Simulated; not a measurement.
# Ta wire along [110], 5 atoms a period: bands by functional and under strain

Wanted: the relaxed geometry and the bands of the Ta wire along [110], 5 atoms a period.

Method: DFT PBE, plane waves, PAW; relaxation of a wire's period, in the first sound run; inputs show where later runs differ.

**1. Set-up**

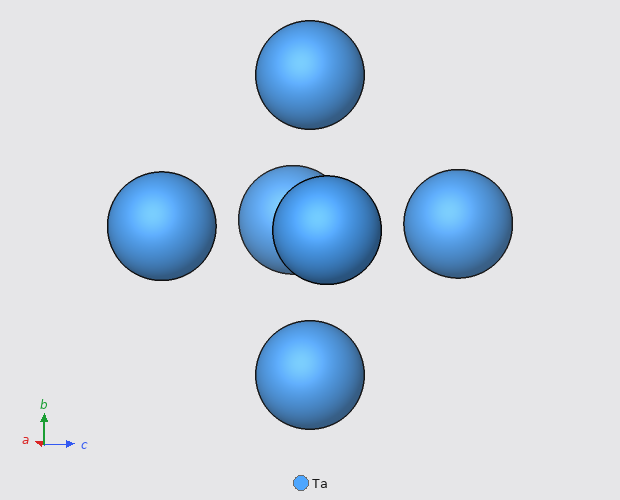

Start, viewed from the side, with the c axis across the page; tantalum blue. Some periodic images of atoms are drawn too.

The cell holds 5 atoms: 5 Ta. Cell: a = 10.120 Å, b = 11.495 Å, c = 4.695 Å, α = 90.0°, β = 90.0°, γ = 90.0°. Vacuum lies along a and b. The structure's axis is c.

**2. Relaxation of atoms and period**

Band widths follow the bond lengths, so the wire is relaxed first. The atoms and the third cell vector are free; the box across stays fixed as vacuum. A Fermi-Dirac smearing is set since the result may be a metal. The pressure printed is a third of the stress's trace over the whole box, vacuum included; only the stress along the axis is relaxed.

input.yaml

```yaml
crystal:
  lattice:
    - [10.12, 0.0, 0.0]
    - [0.0, 11.495, 0.0]
    - [0.0, 0.0, 4.6951890271]
  atoms:
    - { symbol: Ta, position: [0.5, 0.500008222, 0.0] }
    - { symbol: Ta, position: [0.335968379, 0.500008222, 0.5] }
    - { symbol: Ta, position: [0.5, 0.295780774, 0.5] }
    - { symbol: Ta, position: [0.5, 0.70423567, 0.5] }
    - { symbol: Ta, position: [0.664031621, 0.500008222, 0.5] }
kpoints:
  mp_grid: { grid: [1, 1, 18] }
scf:
  occupations: { method: fermi_dirac, width: 0.05 }
hamiltonian:
  xc: pbe
relax:
  cell: { fix: [a, b, alpha, beta, gamma] }
  max_steps: 60
```

On the command line:

```sh
$ dft run input.yaml --threads 8 --pin off --max-ram 16384MiB --backend cpu --events-out ev --progress --plain --runs-dir out
```

Numbers of over 12 decimals in the logs are rounded to 6 here.

What it wrote:

```text
Engine: dft, aarch64-unknown-linux-gnu
Pseudopotentials: kind: paw
Pseudopotential: Ta, paw, valence charge 13, recommended cutoff 420 eV (normal), Ta.paw
Functional definition: PBE
  parameter kappa = 0.804
  parameter beta = 0.066725
  exchange = pbe_x(kappa = kappa, mu = beta*pi^2/3)
  correlation = pbe_c(beta = beta)
Crystal: 5 atoms, lattice volume = 546.189 Å³
Basis set: ecut = 420 eV, 10641 PW (Γ), exchange–correlation on 144×160×64 points (8 copies of the dense FFT grid, shifted against one another)
Bands: 39, of which v1, the nominal top of the filled ones, is band 33 counted from 1 (32 counted from 0)
Symmetry: 8 space group operations
Space group: Pmmm (ITA 47), of the structure as read, at distance tolerance 8.2e-5 Å
k-points: 10 of 18
Non-local potential: Ta, projectors of the file, l = 0: 3, l = 1: 2, l = 2: 2, l = 3: 1
PAW form: soft (Blöchl's): semilocal exchange-correlation on the pseudo side does not see the compensation charge
PAW one-centre angular grid: Ta, 590 points (default); XC on 64 Gauss nodes
Initial density: superposition of atomic densities (neutral atoms: chi_scale 0, normalization atom), corrected by the library's trained network
Initial wavefunctions: pseudopotential atomic-orbital guess
Functional: x = pbe(κ = 0.804, μ = 0.219515), c = pbe(β = 0.066725)
SCF iter   1: F=—  HF=-49645.033136 eV  |F-HF|=—  |Δ(HF+E_count)|=         —  Δρ=7.99e-3  dr2=5.93e-1  ethr=1.77e-3  ⟨swp⟩=8.4  Hψ=1676  notcnv=0
preconditioner: auto → LDOS  [metal: Δε(μ)=0.236 eV  Ē_g=2.245 eV  σ=0.050 eV  W_gap=0.50  n_scr=74 (ndim 8)  ℏωp=7.9 eV  f_vac=0.567  D(μ)=8.32/eV (n_scr^D=44)  β→1.0]
SCF iter   2: F=—  HF=-49645.043156 eV  |F-HF|=—  |Δ(HF+E_count)|=   1.00e-2  Δρ=6.84e-3  dr2=8.27e-1  ethr=9.12e-4  ⟨swp⟩=4.6  Hψ=814  notcnv=0
SCF iter   3: F=—  HF=-49644.969555 eV  |F-HF|=—  |Δ(HF+E_count)|=   7.36e-2  Δρ=1.76e-3  dr2=2.10e-2  ethr=9.12e-4  ⟨swp⟩=3.1  Hψ=612  notcnv=0
SCF iter   4: F=—  HF=-49644.970748 eV  |F-HF|=—  |Δ(HF+E_count)|=   1.19e-3  Δρ=1.10e-3  dr2=2.37e-2  ethr=3.23e-5  ⟨swp⟩=2.1  Hψ=574  notcnv=0
SCF iter   5: F=—  HF=-49644.969578 eV  |F-HF|=—  |Δ(HF+E_count)|=   1.17e-3  Δρ=4.48e-4  dr2=2.45e-3  ethr=3.23e-5  ⟨swp⟩=1.7  Hψ=481  notcnv=0
SCF iter   6: F=—  HF=-49644.969461 eV  |F-HF|=—  |Δ(HF+E_count)|=   1.17e-4  Δρ=2.26e-4  dr2=1.23e-3  ethr=3.77e-6  ⟨swp⟩=2.2  Hψ=517  notcnv=0
SCF iter   7: F=—  HF=-49644.969427 eV  |F-HF|=—  |Δ(HF+E_count)|=   3.45e-5  Δρ=8.05e-5  dr2=1.15e-4  ethr=1.89e-6  ⟨swp⟩=2.0  Hψ=447  notcnv=0
SCF iter   8: F=—  HF=-49644.969431 eV  |F-HF|=—  |Δ(HF+E_count)|=   4.17e-6  Δρ=1.74e-5  dr2=2.84e-6  ethr=1.77e-7  ⟨swp⟩=2.6  Hψ=477  notcnv=0
SCF iter   9: F=—  HF=-49644.969621 eV  |F-HF|=—  |Δ(HF+E_count)|=   1.90e-4  Δρ=6.49e-6  dr2=4.94e-7  ethr=4.37e-9  ⟨swp⟩=2.8  Hψ=562  notcnv=0
SCF iter  10: F=-49644.969621 eV  HF=-49644.969621 eV  |F-HF|=1.01e-8  |Δ(HF+E_count)|=   1.40e-7  Δρ=1.87e-6  dr2=3.54e-8  ethr=1.54e-10  ⟨swp⟩=6.2  Hψ=1551  notcnv=0
SCF 1 converged in 10 iterations: F = -49644.969621 eV  dr2 = 3.54e-8
  greatest PAW one-centre occupation: 0.999 electrons in one spin orbital (limit 2), on the Ta atom at site 4 (counted from 0), in its partial waves of l = 0
relax step   1: F+E_penalty+E_count = -49644.96962069 eV  Δ(F+E_penalty+E_count) = +0.000e0 eV  max|allowed force component| = 5.323e0 eV/Å  Δτ_max = 0.0000 Å  P = -5.391 GPa  Ω = 546.189 Å³  fix = [a, b, alpha, beta, gamma]  reactions: a -3.755, b -7.311 GPa  (10 SCF iters, dr2 threshold 1.00e-7 eV, accepted)
Crystal: 5 atoms, lattice volume = 540.433 Å³
Basis set: ecut = 420 eV, 10557 PW (Γ), exchange–correlation on 144×160×64 points (8 copies of the dense FFT grid, shifted against one another)
Initial density: handed on by an earlier stage of this run
Initial wavefunctions: those handed on with the density
iter 1 solved again at ethr=2.93e-3 eV; its pass at ethr=3.10e-3 eV (dr2=1.91e0 eV) is discarded
SCF iter   1: F=—  HF=-49647.906707 eV  |F-HF|=—  |Δ(HF+E_count)|=         —  Δρ=1.23e-2  dr2=1.95e0  ethr=2.93e-3  ⟨swp⟩=1.0  Hψ=2269  notcnv=0
preconditioner: auto → LDOS  [metal: Δε(μ)=0.032 eV  Ē_g=2.707 eV  σ=0.050 eV  W_gap=0.16  n_scr=74 (ndim 8)  ℏωp=8.0 eV  f_vac=0.607  D(μ)=6.58/eV (n_scr^D=26)  β→1.0]
SCF iter   2: F=—  HF=-49648.094933 eV  |F-HF|=—  |Δ(HF+E_count)|=   1.88e-1  Δρ=1.26e-2  dr2=3.69e0  ethr=2.93e-3  ⟨swp⟩=4.3  Hψ=804  notcnv=0
SCF iter   3: F=—  HF=-49647.623963 eV  |F-HF|=—  |Δ(HF+E_count)|=   4.71e-1  Δρ=1.85e-3  dr2=3.50e-2  ethr=2.93e-3  ⟨swp⟩=3.2  Hψ=741  notcnv=0
SCF iter   4: F=—  HF=-49647.625854 eV  |F-HF|=—  |Δ(HF+E_count)|=   1.89e-3  Δρ=5.51e-4  dr2=4.41e-3  ethr=5.38e-5  ⟨swp⟩=3.1  Hψ=721  notcnv=0
SCF iter   5: F=—  HF=-49647.625846 eV  |F-HF|=—  |Δ(HF+E_count)|=   8.67e-6  Δρ=2.29e-4  dr2=5.64e-4  ethr=6.78e-6  ⟨swp⟩=2.0  Hψ=518  notcnv=0
SCF iter   6: F=—  HF=-49647.626020 eV  |F-HF|=—  |Δ(HF+E_count)|=   1.74e-4  Δρ=1.58e-4  dr2=3.80e-4  ethr=8.67e-7  ⟨swp⟩=2.5  Hψ=676  notcnv=0
SCF iter   7: F=—  HF=-49647.626230 eV  |F-HF|=—  |Δ(HF+E_count)|=   2.11e-4  Δρ=5.02e-5  dr2=3.85e-5  ethr=5.84e-7  ⟨swp⟩=2.0  Hψ=494  notcnv=0
SCF iter   8: F=—  HF=-49647.626236 eV  |F-HF|=—  |Δ(HF+E_count)|=   5.32e-6  Δρ=1.32e-5  dr2=2.03e-6  ethr=5.93e-8  ⟨swp⟩=2.0  Hψ=513  notcnv=0
SCF iter   9: F=—  HF=-49647.626236 eV  |F-HF|=—  |Δ(HF+E_count)|=   7.26e-7  Δρ=6.17e-6  dr2=6.46e-7  ethr=7.69e-10  ⟨swp⟩=6.1  Hψ=1581  notcnv=0
SCF iter  10: F=-49647.626236 eV  HF=-49647.626236 eV  |F-HF|=3.73e-8  |Δ(HF+E_count)|=   1.48e-8  Δρ=2.36e-6  dr2=5.78e-8  ethr=7.69e-10  ⟨swp⟩=5.0  Hψ=1306  notcnv=0
SCF 2 converged in 10 iterations: F = -49647.626236 eV  dr2 = 5.78e-8
  greatest PAW one-centre occupation: 1.000 electrons in one spin orbital (limit 2), on the Ta atom at site 4 (counted from 0), in its partial waves of l = 0
relax step   2: F+E_penalty+E_count = -49647.62623641 eV  Δ(F+E_penalty+E_count) = -2.657e0 eV  max|allowed force component| = 3.254e0 eV/Å  Δτ_max = 0.1950 Å  P = -3.020 GPa  Ω = 540.433 Å³  energy of the carried Pulay correction = +2.620e-4 eV  fix = [a, b, alpha, beta, gamma]  reactions: a -1.327, b -4.131 GPa  (10 SCF iters, dr2 threshold 5.00e-7 eV, accepted)
Crystal: 5 atoms, lattice volume = 532.560 Å³
Basis set: ecut = 420 eV, 10441 PW (Γ), exchange–correlation on 144×160×64 points (8 copies of the dense FFT grid, shifted against one another)
iter 1 solved again at ethr=2.18e-3 eV; its pass at ethr=3.10e-3 eV (dr2=1.42e0 eV) is discarded
SCF iter   1: F=—  HF=-49648.587210 eV  |F-HF|=—  |Δ(HF+E_count)|=         —  Δρ=1.23e-2  dr2=1.46e0  ethr=2.18e-3  ⟨swp⟩=1.0  Hψ=2206  notcnv=0
[...]
SCF iter   8: F=—  HF=-49648.353630 eV  |F-HF|=—  |Δ(HF+E_count)|=   2.14e-6  Δρ=7.48e-6  dr2=5.18e-7  ethr=2.53e-8  ⟨swp⟩=2.0  Hψ=517  notcnv=0
SCF iter   9: F=-49648.353630 eV  HF=-49648.353630 eV  |F-HF|=4.87e-8  |Δ(HF+E_count)|=   2.44e-7  Δρ=3.07e-6  dr2=9.46e-8  ethr=7.69e-10  ⟨swp⟩=6.0  Hψ=1464  notcnv=0
SCF 3 converged in 9 iterations: F = -49648.353630 eV  dr2 = 9.46e-8
relax step   3: F+E_penalty+E_count = -49648.35363025 eV  Δ(F+E_penalty+E_count) = -7.274e-1 eV  max|allowed force component| = 8.456e-1 eV/Å  Δτ_max = 0.1948 Å  P = -0.376 GPa  Ω = 532.560 Å³  energy of the carried Pulay correction = +6.248e-4 eV  fix = [a, b, alpha, beta, gamma]  reactions: a +0.225, b +1.014 GPa  (9 SCF iters, dr2 threshold 5.00e-7 eV, accepted)
[...]
relax step   4: F+E_penalty+E_count = -49648.67422158 eV  Δ(F+E_penalty+E_count) = -3.206e-1 eV  max|allowed force component| = 3.991e-1 eV/Å  Δτ_max = 0.0457 Å  P = -0.215 GPa  Ω = 505.924 Å³  energy of the carried Pulay correction = +1.893e-3 eV  fix = [a, b, alpha, beta, gamma]  reactions: a +0.403, b -0.143 GPa  (8 SCF iters, dr2 threshold 5.00e-7 eV, accepted)
[...]
relax step   5: F+E_penalty+E_count = -49648.74510590 eV  Δ(F+E_penalty+E_count) = -7.088e-2 eV  max|allowed force component| = 3.576e-1 eV/Å  Δτ_max = 0.1069 Å  P = +0.277 GPa  Ω = 478.615 Å³  energy of the carried Pulay correction = +3.261e-3 eV  fix = [a, b, alpha, beta, gamma]  reactions: a -0.054, b +0.488 GPa  (8 SCF iters, dr2 threshold 5.00e-7 eV, accepted)
[...]
relax step   6: F+E_penalty+E_count = -49648.76367378 eV  Δ(F+E_penalty+E_count) = -1.857e-2 eV  max|allowed force component| = 9.111e-2 eV/Å  Δτ_max = 0.0288 Å  P = -0.058 GPa  Ω = 486.247 Å³  energy of the carried Pulay correction = +2.872e-3 eV  fix = [a, b, alpha, beta, gamma]  reactions: a -0.081, b -0.013 GPa  (7 SCF iters, dr2 threshold 5.00e-7 eV, accepted)
[...]
relax step   7: F+E_penalty+E_count = -49648.76416577 eV  Δ(F+E_penalty+E_count) = -4.920e-4 eV  max|allowed force component| = 2.547e-2 eV/Å  Δτ_max = 0.0074 Å  P = +0.028 GPa  Ω = 486.093 Å³  energy of the carried Pulay correction = +2.879e-3 eV  fix = [a, b, alpha, beta, gamma]  reactions: a +0.043, b +0.025 GPa  (6 SCF iters, dr2 threshold 5.00e-7 eV, accepted)
[...]
relax step   8: F+E_penalty+E_count = -49648.76421039 eV  Δ(F+E_penalty+E_count) = -4.462e-5 eV  max|allowed force component| = 2.548e-4 eV/Å  Δτ_max = 0.0018 Å  P = +0.012 GPa  Ω = 486.063 Å³  energy of the carried Pulay correction = +2.881e-3 eV  fix = [a, b, alpha, beta, gamma]  reactions: a +0.015, b +0.020 GPa  (6 SCF iters, dr2 threshold 4.05e-8 eV, accepted)
Basis set: ecut = 420 eV, 9451 PW (Γ), exchange–correlation on 144×160×60 points (8 copies of the dense FFT grid, shifted against one another)
Initial wavefunctions: pseudopotential atomic-orbital guess (no wavefunctions were taken with the density)
iter 1 solved again at ethr=3.34e-6 eV; its pass at ethr=3.10e-3 eV (dr2=2.17e-3 eV) is discarded
SCF iter   1: F=—  HF=-49648.762444 eV  |F-HF|=—  |Δ(HF+E_count)|=         —  Δρ=4.95e-5  dr2=1.36e-6  ethr=3.34e-6  ⟨swp⟩=3.8  Hψ=2647  notcnv=0
eigensolver tolerance schedule: the retry pair's looser diagonalisation over-reported the residual by 1593.16 of it (diagonalisation noise at an unbounded share of the residual, at the tolerance the schedule requests for it); recorded, not acted on — ethr = c·dr2/N_el stays at c = 1.0e-1
preconditioner: auto → LDOS  [metal: Δε(μ)=0.059 eV  Ē_g=2.824 eV  σ=0.050 eV  W_gap=0.28  n_scr=62 (ndim 8)  ℏωp=8.4 eV  f_vac=0.611  D(μ)=4.72/eV (n_scr^D=16)  β→1.0]
SCF iter   2: F=—  HF=-49648.762686 eV  |F-HF|=—  |Δ(HF+E_count)|=   2.42e-4  Δρ=8.10e-6  dr2=5.73e-7  ethr=2.09e-9  ⟨swp⟩=3.7  Hψ=1033  notcnv=0
SCF iter   3: F=—  HF=-49648.762686 eV  |F-HF|=—  |Δ(HF+E_count)|=   4.36e-8  Δρ=4.43e-6  dr2=4.41e-7  ethr=8.82e-10  ⟨swp⟩=2.0  Hψ=662  notcnv=0
SCF iter   4: F=—  HF=-49648.762686 eV  |F-HF|=—  |Δ(HF+E_count)|=   5.79e-8  Δρ=1.68e-6  dr2=5.11e-8  ethr=6.79e-10  ⟨swp⟩=2.0  Hψ=464  notcnv=0
SCF iter   5: F=—  HF=-49648.762686 eV  |F-HF|=—  |Δ(HF+E_count)|=   1.02e-8  Δρ=3.68e-7  dr2=2.32e-9  ethr=7.86e-11  ⟨swp⟩=2.0  Hψ=512  notcnv=0
SCF iter   6: F=—  HF=-49648.762686 eV  |F-HF|=—  |Δ(HF+E_count)|=  2.91e-10  Δρ=7.14e-8  dr2=5.74e-11  ethr=3.57e-12  ⟨swp⟩=2.3  Hψ=591  notcnv=0
SCF iter   7: F=-49648.762686 eV  HF=-49648.762686 eV  |F-HF|=7.28e-12  |Δ(HF+E_count)|=  1.46e-11  Δρ=3.15e-8  dr2=1.42e-11  ethr=1.00e-12  ⟨swp⟩=5.3  Hψ=1488  notcnv=0
SCF 9 converged in 7 iterations: F = -49648.762686 eV  dr2 = 1.42e-11
relax step   9: F+E_penalty+E_count = -49648.76268626 eV  Δ(F+E_penalty+E_count) = +1.524e-3 eV  max|allowed force component| = 3.459e-4 eV/Å  Δτ_max = 0.0000 Å  P = +0.009 GPa  Ω = 486.063 Å³  fix = [a, b, alpha, beta, gamma]  reactions: a +0.015, b +0.019 GPa  stress off target by 5.73e-3 GPa on what of the cell is left free  SCF on the basis re-selected at this cell (its energy is not comparable with the rows above)  (7 SCF iters)
basis re-selected at this cell: Δ(F+E_penalty+E_count) = +1.524e-3 eV, ΔP = -0.003 GPa vs the last step (what re-selecting the basis moved, of the pressure what is left beyond the Pulay correction that the steps carried, after the strain that the cell walked since its last selection, with what the two solves' SCF thresholds leave and, on support functions, any second-order correction that the steps lacked; it is no measure of the basis error at this ecutwfc). The dense FFT grid was sized anew with the basis: this SCF ran on 72×80×30 points, the steps before it on 72×80×32, so part of this shift can come from that change (see relax.cell in the input reference). [rest of the remark cut]
SCF converged after 7 iterations
Free energy (F): -49648.762686 eV
Harris-Foulkes:  -49648.762686 eV  (|F-HF|=7.28e-12)
Internal energy: -49648.721489 eV  (E = F + TS)
E sigma→0 (E₀):  -49648.742087 eV
Entropy (-TS):   -0.041198 eV (-8.240 meV/atom)
Fermi energy:    0.896048 eV
--- Per-component energies (eV) ---
  E_band       = -1674.317613
  E_kinetic    = 1820.614763
  E_local      = -18513.494603  (includes V_loc(G=0)·N_el)
  E_nonlocal   = 84.907768
  E_hartree    = 8251.267598
  E_xc         = -1080.684271
  E_vxc        = -1004.542127  (∫ρ·V_xc dr)
  E_paw        = -41984.028095  (= ΣΔE_a)
  E_vpaw       = -564.339499  (= ΣTr[D̂ρ^β])
  E_aug_tail   = 0.000743  (compensation charges beyond the density's cutoff)
  E_ewald      = 1772.694608
  E_smearing   = -0.041198  (= −TS)
  E_closure    = -0.000000  (closes the sum)
  Σ components = -49648.762686   (vs F -49648.762686, Δ=0.00e0)
--- Forces (eV/Å), atoms counted from 1 ---
  atom   1  Ta     0.00000000     0.00000000     0.00000000
  atom   2  Ta    -0.00017454     0.00000000     0.00000000
  atom   3  Ta     0.00000000    -0.00034590     0.00000000
  atom   4  Ta     0.00000000     0.00034590     0.00000000
  atom   5  Ta     0.00017454     0.00000000     0.00000000
  max |Σ_I F_I| component: 5.42e-20 eV/Å
--- Stress (GPa, compression-positive) ---
        0.014579       0.000000       0.000000
        0.000000       0.018959       0.000000
        0.000000       0.000000      -0.005730
  P = ⅓ Tr σ = 0.0093 GPa (0.093 kbar)
--- Relaxed structure (8 steps of the walk, 8 accepted, 1 SCFs on fresh bases) ---
  F+E_penalty+E_count = -49648.76268626 eV   max|allowed force component| = 3.459e-4 eV/Å   (the final SCF, on the basis selected at the relaxed cell)
  cell:  # Å, volume = 486.0629 Å³
    - [10.12, 0.0, 0.0]
    - [0.0, 11.495, 0.0]
    - [0.0, 0.0, 4.178333]
  atoms:
    - { symbol: Ta, position: [0.5, 0.500008222, 0.0] }
    - { symbol: Ta, position: [0.341462, 0.500008222, 0.500000] }
    - { symbol: Ta, position: [0.5, 0.327172, 0.500000] }
    - { symbol: Ta, position: [0.5, 0.672844, 0.500000] }
    - { symbol: Ta, position: [0.658538, 0.500008222, 0.500000] }
```

Wall time 16 s (8 threads of Arm Neoverse V2, shared host); peak memory 1.3 GiB.

Relaxation path:

```
step  energy less that of the first step (eV)  largest force component (eV/Å)  pressure (GPa)  volume (Å³)
   1                                   0.0000                          5.3230           -5.39       546.19
   2                                  -2.6566                          3.2543           -3.02       540.43
   3                                  -3.3840                          0.8456           -0.38       532.56
   4                                  -3.7046                          0.3991           -0.21       505.92
   5                                  -3.7755                          0.3576            0.28       478.61
   6                                  -3.7941                          0.0911           -0.06       486.25
   7                                  -3.7945                          0.0255            0.03       486.09
   8                                  -3.7946                          0.0003            0.01       486.06
  9*                                  -3.7931                          0.0003            0.01       486.06
```

Relaxation steps marked * repeat the geometry before them on a plane-wave basis chosen anew for their cell, so energy and pressure can jump there.

The run keeps the 8 symmetry operations that it works with, so distortions that break them were not tested.

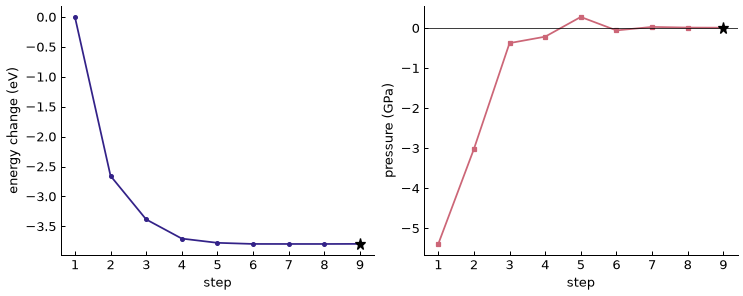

Energy and pressure along the relaxation. Stars mark steps on a basis chosen anew.

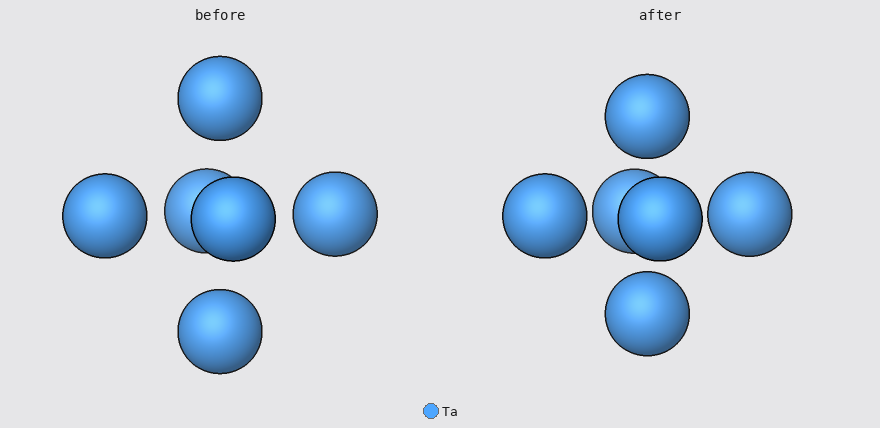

The structure before and after the relaxation, drawn at the same scale.

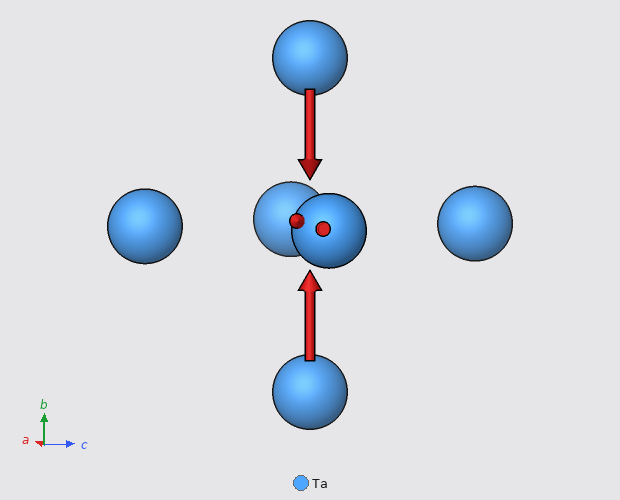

Displacements in the relaxation, exaggerated, measured against the changing cell; the longest in the cell stands for 0.36 Å. Some periodic images of atoms are drawn too.

```
cell as run  before  after   change
      c (Å)   4.695  4.178  -11.0 %
```

The atoms that moved most (Å, along periodic axes as changes of fractional coordinates times the final cell, across vacuum about the mean position):

```
atom      dx      dy     dz  length
 Ta4   0.000  -0.361  0.000   0.361
 Ta3   0.000   0.361  0.000   0.361
 Ta2   0.056   0.000  0.000   0.056
 Ta5  -0.056   0.000  0.000   0.056
```

The relaxed structure:

```xyz
5
Lattice="10.1200 0.0000 0.0000 0.0000 11.4950 0.0000 0.0000 0.0000 4.1783" Properties=species:S:1:pos:R:3
Ta    5.0600    5.7476    0.0000
Ta    3.4556    5.7476    2.0892
Ta    5.0600    3.7608    2.0892
Ta    5.0600    7.7343    2.0892
Ta    6.6644    5.7476    2.0892
```

Numbers from this step:

- energy at zero smearing: -49648.7421 eV
- cell length along the wire: 4.178 Å

The cell's length comes to 4.178 Å with spin left out.

(Continued in part 2 of 3.)

[Logs are printed without paths, hosts, clocks, repeated set-up lines and the standing remarks that a program may print on its own settings, such as how far it seeks lower states.]

[Hosts, paths, dates, database ids (printed as entryN), source tags and the programs' standing remarks are cut or masked in the printed files.]
